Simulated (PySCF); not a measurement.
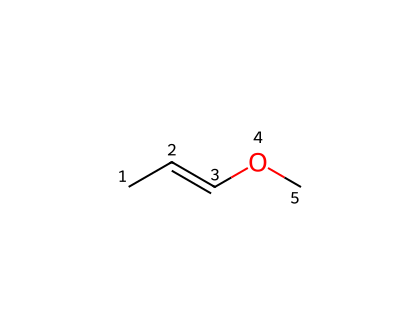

A structural formula, with wedges where it has stereocentres; small numbers name the atoms. The configuration is that of a computed structure (PBE0-D3(BJ)/def2-SVP).

> Assign CIP descriptors.

C2=C3: E.

The PBE0-D3(BJ)/def2-SVP geometry optimisation behind this (13 atoms in its input) took 33 s on one thread (processor not recorded).
